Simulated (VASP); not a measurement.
LiF: single-point calculation

LiF (R-3m, 2 atoms in the cell), computed with DFT, plane waves, PAW, settings varied from a PBE run (VASP 6.6.1).

The structure was built on a prototype by a generator. The geometry comes from this level: r2SCAN (a point of a series of strains).

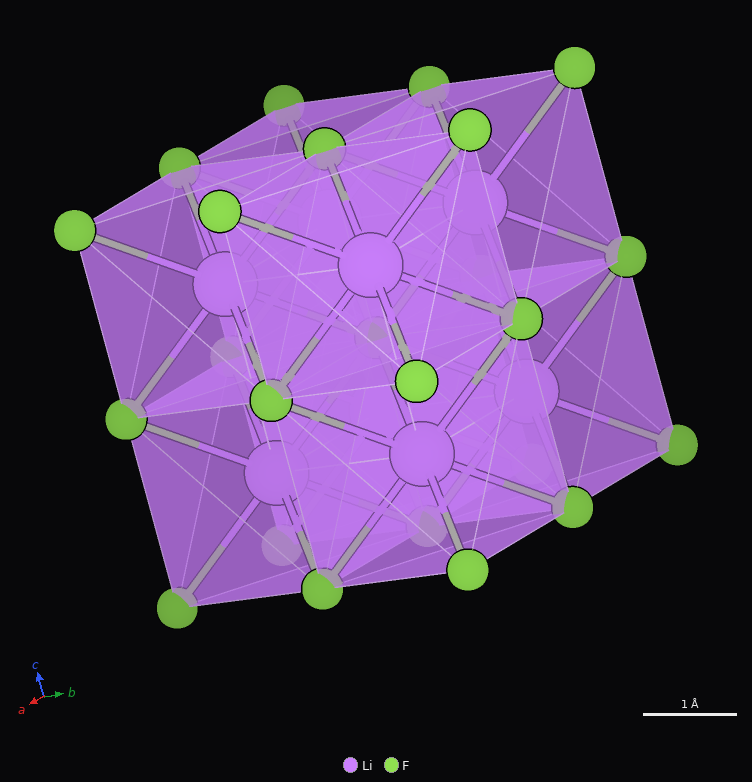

*The structure as given in the input (polyhedral view of the cell of the calculation, seen slightly off an axis; polyhedra are completed across the faces of the cell). An atom can appear more than once, as a periodic image.*

INCAR
```
ENCUT = 520.000000
SIGMA = 0.020000
EDIFF = 1.00e-07
GGA = PE
IBRION = -1
ISIF = 2
ISMEAR = -1
NBANDS = 12
NELM = 120
NSW = 0
LASPH = .TRUE.
LCHARG = .FALSE.
LWAVE = .FALSE.
LREAL = .FALSE.
PREC = High
```

KPOINTS
```
KPOINTS created by Atomic Simulation Environment
0
Gamma
10 10 10
0 0 0
```

POSCAR
```
Li F
 1.0000000000000000
    -0.0186235506000000    1.9961969043000001    1.9961969043000001
     1.9961969043000001   -0.0186235506000000    1.9961969043000001
     1.9961969043000001    1.9961969043000001   -0.0186235506000000
 Li  F
   1   1
Cartesian
  0.0000000000000000  0.0000000000000000  0.0000000000000000
  1.9868851289999998  1.9868851289999998  1.9868851289999998
```

Command:
```bash
mpirun -np 1 vasp_std
```

OSZICAR
```
N       E                     dE             d eps       ncg     rms          rms(c)
DAV:   1     0.306749724152E+02    0.30675E+02   -0.54334E+03  2928   0.845E+02
DAV:   2    -0.914277554127E+01   -0.39818E+02   -0.38733E+02  3392   0.186E+02
DAV:   3    -0.101320741619E+02   -0.98930E+00   -0.98619E+00  3636   0.256E+01
DAV:   4    -0.101440026509E+02   -0.11928E-01   -0.11927E-01  3108   0.282E+00
DAV:   5    -0.101441236155E+02   -0.12096E-03   -0.12096E-03  3708   0.219E-01    0.454E+00
DAV:   6    -0.962262386560E+01    0.52150E+00   -0.24826E+00  3124   0.980E+00    0.138E+00
DAV:   7    -0.962684327677E+01   -0.42194E-02   -0.18571E-02  3732   0.120E+00    0.857E-01
DAV:   8    -0.963353406998E+01   -0.66908E-02   -0.14821E-02  3416   0.126E+00    0.109E-01
DAV:   9    -0.963355507495E+01   -0.21005E-04   -0.92963E-04  3228   0.275E-01    0.427E-02
DAV:  10    -0.963364383990E+01   -0.88765E-04   -0.13039E-04  3232   0.897E-02    0.159E-02
DAV:  11    -0.963364272840E+01    0.11115E-05   -0.66252E-06  3432   0.239E-02    0.224E-03
DAV:  12    -0.963364282005E+01   -0.91650E-07   -0.48527E-07  3308   0.593E-03
   1 F= -.96336428E+01 E0= -.96336428E+01  d E =-.690546E-13
```

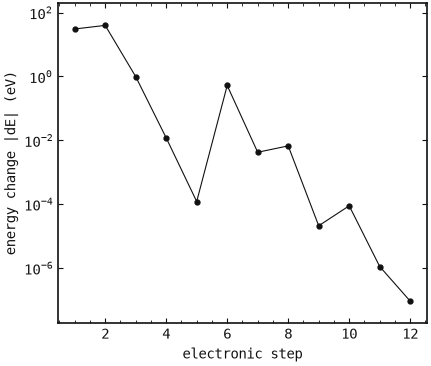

*Convergence of the self-consistent field: energy change |dE| against the electronic step.*

It takes 12 electronic steps. The density is held fixed in the first few steps, and dE rises again when its update begins.

Parts of OUTCAR
```
k-points           NKPTS =    116   k-points in BZ     NKDIM =    116   number of bands    NBANDS=     12

   NELECT =      10.0000    total number of electrons

   dimension x,y,z NGX =    24 NGY =   24 NGZ =   24
   dimension x,y,z NGXF=    30 NGYF=   30 NGZF=   30

  energy-cutoff  :      520.00
  volume of cell :       16.13
      direct lattice vectors                 reciprocal lattice vectors
    -0.018623551  1.996196904  1.996196904    -0.246998033  0.249324107  0.249324107
     1.996196904 -0.018623551  1.996196904     0.249324107 -0.246998033  0.249324107
     1.996196904  1.996196904 -0.018623551     0.249324107  0.249324107 -0.246998033

 k-points in reciprocal lattice and weights: KPOINTS created by Atomic Simulation Env
   0.00000000  0.00000000  0.00000000       0.001
   0.10000000  0.00000000  0.00000000       0.006
   0.20000000  0.00000000  0.00000000       0.006
   0.30000000  0.00000000  0.00000000       0.006
   0.40000000  0.00000000 -0.00000000       0.006
   0.50000000 -0.00000000 -0.00000000       0.003
   0.10000000  0.10000000  0.00000000       0.006
   0.20000000  0.10000000  0.00000000       0.012
   0.30000000  0.10000000 -0.00000000       0.012
   0.40000000  0.10000000 -0.00000000       0.012
   0.50000000  0.10000000  0.00000000       0.012
  -0.40000000  0.10000000  0.00000000       0.012
  -0.30000000  0.10000000 -0.00000000       0.012
  -0.20000000  0.10000000  0.00000000       0.012
  -0.10000000  0.10000000  0.00000000       0.006
   0.20000000  0.20000000  0.00000000       0.006
   0.30000000  0.20000000 -0.00000000       0.012
   0.40000000  0.20000000 -0.00000000       0.012
   0.50000000  0.20000000  0.00000000       0.012
  -0.40000000  0.20000000 -0.00000000       0.012
  -0.30000000  0.20000000  0.00000000       0.012
  -0.20000000  0.20000000  0.00000000       0.006
   0.30000000  0.30000000 -0.00000000       0.006
   0.40000000  0.30000000 -0.00000000       0.012
   0.50000000  0.30000000 -0.00000000       0.012
  -0.40000000  0.30000000 -0.00000000       0.012
  -0.30000000  0.30000000  0.00000000       0.006
   0.40000000  0.40000000 -0.00000000       0.006
   0.50000000  0.40000000 -0.00000000       0.012
  -0.40000000  0.40000000  0.00000000       0.006
   0.50000000  0.50000000 -0.00000000       0.003
   0.10000000  0.10000000  0.10000000       0.002
   0.20000000  0.10000000  0.10000000       0.006
   0.30000000  0.10000000  0.10000000       0.006
   0.40000000  0.10000000  0.10000000       0.006
   0.50000000  0.10000000  0.10000000       0.006
  -0.40000000  0.10000000  0.10000000       0.006
  -0.30000000  0.10000000  0.10000000       0.006
  -0.20000000  0.10000000  0.10000000       0.006
  -0.10000000  0.10000000  0.10000000       0.006
   0.20000000  0.20000000  0.10000000       0.006
   0.30000000  0.20000000  0.10000000       0.012
   0.40000000  0.20000000  0.10000000       0.012
   0.50000000  0.20000000  0.10000000       0.012
  -0.40000000  0.20000000  0.10000000       0.012
  -0.30000000  0.20000000  0.10000000       0.012
  -0.20000000  0.20000000  0.10000000       0.012
  -0.10000000  0.20000000  0.10000000       0.012
   0.30000000  0.30000000  0.10000000       0.006
   0.40000000  0.30000000  0.10000000       0.012
   0.50000000  0.30000000  0.10000000       0.012
  -0.40000000  0.30000000  0.10000000       0.012
  -0.30000000  0.30000000  0.10000000       0.012
  -0.20000000  0.30000000  0.10000000       0.012
  -0.10000000  0.30000000  0.10000000       0.012
   0.40000000  0.40000000  0.10000000       0.006
   0.50000000  0.40000000  0.10000000       0.012
  -0.40000000  0.40000000  0.10000000       0.012
  -0.30000000  0.40000000  0.10000000       0.012
  -0.20000000  0.40000000  0.10000000       0.012
  -0.10000000  0.40000000  0.10000000       0.012
   0.50000000  0.50000000  0.10000000       0.006
  -0.40000000  0.50000000  0.10000000       0.012
  -0.30000000  0.50000000  0.10000000       0.012
  -0.20000000  0.50000000  0.10000000       0.012
  -0.10000000  0.50000000  0.10000000       0.006
  -0.40000000 -0.40000000  0.10000000       0.006
  -0.30000000 -0.40000000  0.10000000       0.012
  -0.20000000 -0.40000000  0.10000000       0.012
  -0.30000000 -0.30000000  0.10000000       0.006
  -0.20000000 -0.30000000  0.10000000       0.012
  -0.20000000 -0.20000000  0.10000000       0.006
   0.20000000  0.20000000  0.20000000       0.002
   0.30000000  0.20000000  0.20000000       0.006
   0.40000000  0.20000000  0.20000000       0.006
   0.50000000  0.20000000  0.20000000       0.006
  -0.40000000  0.20000000  0.20000000       0.006
  -0.30000000  0.20000000  0.20000000       0.006
  -0.20000000  0.20000000  0.20000000       0.006
   0.30000000  0.30000000  0.20000000       0.006
   0.40000000  0.30000000  0.20000000       0.012
   0.50000000  0.30000000  0.20000000       0.012
  -0.40000000  0.30000000  0.20000000       0.012
  -0.30000000  0.30000000  0.20000000       0.012
  -0.20000000  0.30000000  0.20000000       0.012
   0.40000000  0.40000000  0.20000000       0.006
   0.50000000  0.40000000  0.20000000       0.012
  -0.40000000  0.40000000  0.20000000       0.012
  -0.30000000  0.40000000  0.20000000       0.012
  -0.20000000  0.40000000  0.20000000       0.012
   0.50000000  0.50000000  0.20000000       0.006
  -0.40000000  0.50000000  0.20000000       0.012
  -0.30000000  0.50000000  0.20000000       0.012
  -0.20000000  0.50000000  0.20000000       0.006
  -0.40000000 -0.40000000  0.20000000       0.006
  -0.30000000 -0.40000000  0.20000000       0.012
  -0.30000000 -0.30000000  0.20000000       0.006
   0.30000000  0.30000000  0.30000000       0.002
   0.40000000  0.30000000  0.30000000       0.006
   0.50000000  0.30000000  0.30000000       0.006
  -0.40000000  0.30000000  0.30000000       0.006
  -0.30000000  0.30000000  0.30000000       0.006
   0.40000000  0.40000000  0.30000000       0.006
   0.50000000  0.40000000  0.30000000       0.012
  -0.40000000  0.40000000  0.30000000       0.012
  -0.30000000  0.40000000  0.30000000       0.012
   0.50000000  0.50000000  0.30000000       0.006
  -0.40000000  0.50000000  0.30000000       0.012
  -0.30000000  0.50000000  0.30000000       0.006
  -0.40000000 -0.40000000  0.30000000       0.006
   0.40000000  0.40000000  0.40000000       0.002
   0.50000000  0.40000000  0.40000000       0.006
  -0.40000000  0.40000000  0.40000000       0.006
   0.50000000  0.50000000  0.40000000       0.006
  -0.40000000  0.50000000  0.40000000       0.006
   0.50000000  0.50000000  0.50000000       0.001

 E-fermi :  -0.3905

 k-point     1 :       0.0000    0.0000    0.0000
  band No.  band energies     occupation
      1     -41.8341      2.00000
      2     -20.9495      2.00000
      3      -0.9650      2.00000
      4      -0.9650      2.00000
      5      -0.8903      2.00000
      6       8.2653      0.00000
      7      23.1410      0.00000
      8      23.1410      0.00000
      9      23.2935      0.00000
     10      23.3528      0.00000
     11      23.3528      0.00000
     12      23.8313      0.00000

 k-point     2 :       0.1000    0.0000    0.0000
  band No.  band energies     occupation
      1     -41.8283      2.00000
      2     -20.9105      2.00000
      3      -1.2477      2.00000
      4      -0.9866      2.00000
      5      -0.9217      2.00000
      6       8.5547      0.00000
      7      20.3854      0.00000
      8      21.8542      0.00000
      9      22.0474      0.00000
     10      24.4243      0.00000
     11      24.6563      0.00000
     12      24.8084      0.00000

 k-point     3 :       0.2000    0.0000    0.0000
  band No.  band energies     occupation
      1     -41.8131      2.00000
      2     -20.8061      2.00000
      3      -1.9424      2.00000
      4      -1.0420      2.00000
      5      -0.9846      2.00000
      6       9.2004      0.00000
      7      17.9317      0.00000
      8      20.3681      0.00000
      9      20.5380      0.00000
     10      25.6523      0.00000
     11      25.7607      0.00000
     12      26.1756      0.00000

 k-point     4 :       0.3000    0.0000    0.0000
  band No.  band energies     occupation
      1     -41.7942      2.00000
      2     -20.6713      2.00000
      3      -2.7136      2.00000
      4      -1.1081      2.00000
      5      -1.0588      2.00000
      6       9.7397      0.00000
      7      16.4741      0.00000
      8      19.1210      0.00000
      9      19.2843      0.00000
     10      27.0235      0.00000
     11      27.4564      0.00000
     12      27.8801      0.00000

 k-point     5 :       0.4000    0.0000   -0.0000
  band No.  band energies     occupation
      1     -41.7789      2.00000
      2     -20.5577      2.00000
      3      -3.2886      2.00000
      4      -1.1597      2.00000
      5      -1.1167      2.00000
      6       9.9165      0.00000
      7      15.9648      0.00000
      8      18.3141      0.00000
      9      18.4777      0.00000
     10      28.6262      0.00000
     11      29.2361      0.00000
     12      29.6460      0.00000

 [... the levels of 110 k-points are left out ...]

 k-point   116 :       0.5000    0.5000    0.5000
  band No.  band energies     occupation
      1     -41.7702      2.00000
      2     -20.4804      2.00000
      3      -3.4839      2.00000
      4      -1.2118      2.00000
      5      -1.2118      2.00000
      6       9.8452      0.00000
      7      16.1066      0.00000
      8      17.8770      0.00000
      9      17.8770      0.00000
     10      29.5519      0.00000
     11      30.2325      0.00000
     12      30.2325      0.00000

  Total        0.2664545      0.2664545      0.2664545      0.0590854      0.0590854      0.0590854
  in kB       26.4641625     26.4641625     26.4641625      5.8683407      5.8683407      5.8683407
  external PRESSURE =      26.4641625 kB  Pullay stress =       0.0000000 kB

 POSITION                                       TOTAL-FORCE (eV/Angst)
 -----------------------------------------------------------------------------------
      0.00000      0.00000      0.00000         0.000000     -0.000000     -0.000000
      1.98689      1.98689      1.98689        -0.000000      0.000000      0.000000
 -----------------------------------------------------------------------------------
    total drift:                                0.000000      0.000000      0.000000

  FREE ENERGIE OF THE ION-ELECTRON SYSTEM (eV)
  ---------------------------------------------------
  free  energy   TOTEN  =        -9.6336428200 eV

  energy  without entropy=       -9.6336428200  energy(sigma->0) =       -9.63364282
```

Results in brief

| quantity | value |
| --- | --- |
| outcome | converged |
| space group (tolerance 0.01 Å) | R-3m (166) |
| electrons treated | 10 |
| free energy | −9.6336 eV |
| Fermi energy | −0.391 eV |
| band gap | 9.16 eV |
| pressure | 2.65 GPa |
| largest force (length of the vector) | under 0.001 eV/Å |
| hardware | 1 CPU thread, shared host |
| wall time | 11 s |
| peak memory | 0.12 GiB |

Remarks

Settings chosen away from the usual ones: PREC = High.

Hardware: one MPI rank of Intel Xeon Platinum 8488C. The machine was shared with other jobs.
